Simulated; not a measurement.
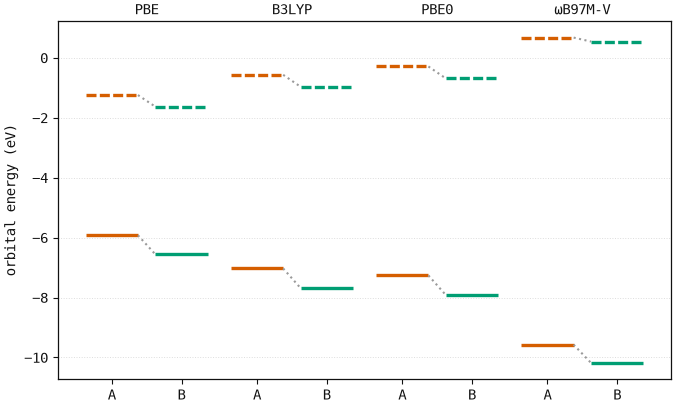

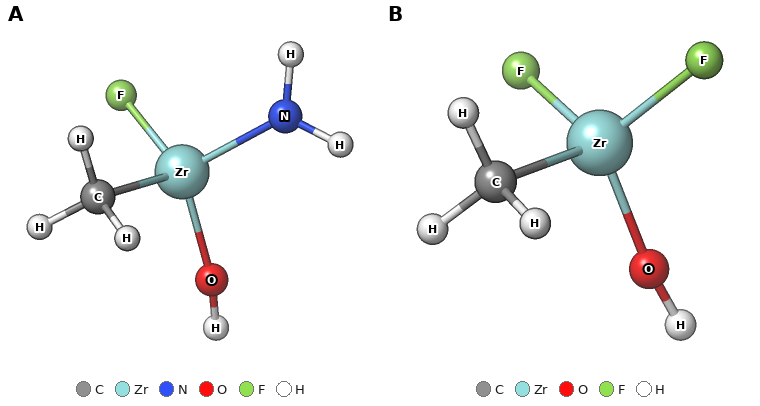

One change: A, CH₆FNOZr (SMILES [CH3][Zr@@]([NH2])([OH])[F]), becomes B, CH₄F₂OZr (SMILES [CH3][Zr]([OH])([F])[F]). NH₂ on Zr is replaced by F. HOMO (solid) and LUMO (dashed) computed in def2-TZVPP at PBE0-D4/def2-TZVP geometries, both minima by their frequencies, gas phase. Empty levels above zero depend strongly on the basis.

### What does the change do to HOMO and LUMO?

PBE: the HOMO falls by 0.64 eV, the LUMO falls by 0.39 eV, and the separation goes from 4.68 to 4.93 eV. B3LYP: the HOMO falls by 0.66 eV, the LUMO falls by 0.40 eV, and the separation goes from 6.46 to 6.72 eV. PBE0: the HOMO falls by 0.65 eV, the LUMO falls by 0.40 eV, and the separation goes from 6.97 to 7.23 eV. ωB97M-V: the HOMO falls by 0.61 eV, the LUMO falls by 0.13 eV, and the separation goes from 10.25 to 10.73 eV.

### Do the functionals agree on the effect?

They agree on the direction for both levels; the HOMO shift lies between −0.66 and −0.61 eV and the LUMO shift between −0.40 and −0.13 eV, while the separations themselves differ by up to 5.8 eV between functionals.

Known limits of this run: core potentials past krypton.
